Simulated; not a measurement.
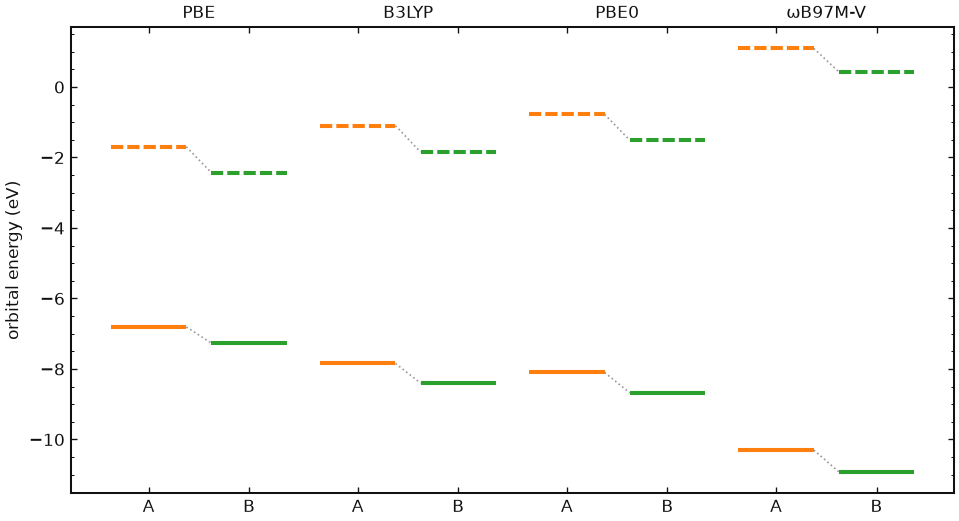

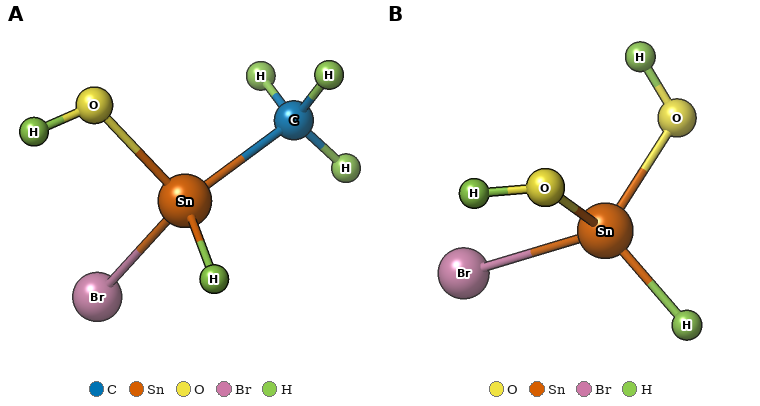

One change: A, CH₅BrOSn (SMILES [CH3][Sn@@H]([OH])[Br]), becomes B, SnH₃O₂Br (SMILES [OH][SnH]([OH])[Br]). CH₃ on Sn is replaced by OH. HOMO (solid) and LUMO (dashed) computed in def2-TZVPP at PBE0-D4/def2-TZVP geometries, both minima by their frequencies, gas phase. Empty levels above zero depend strongly on the basis.

> What does the change do to HOMO and LUMO?

PBE: the HOMO falls by 0.46 eV, the LUMO falls by 0.74 eV, and the separation goes from 5.11 to 4.83 eV. B3LYP: the HOMO falls by 0.56 eV, the LUMO falls by 0.75 eV, and the separation goes from 6.75 to 6.56 eV. PBE0: the HOMO falls by 0.58 eV, the LUMO falls by 0.73 eV, and the separation goes from 7.32 to 7.17 eV. ωB97M-V: the HOMO falls by 0.62 eV, the LUMO falls by 0.67 eV, and the separation goes from 11.40 to 11.35 eV.

> Do the functionals agree on the effect?

They agree on the direction for both levels; the HOMO shift lies between −0.62 and −0.46 eV and the LUMO shift between −0.75 and −0.67 eV, while the separations themselves differ by up to 6.5 eV between functionals.

Caveats: core potentials past krypton; spin-orbit coupling is left out, and with Sn it can shift these values.
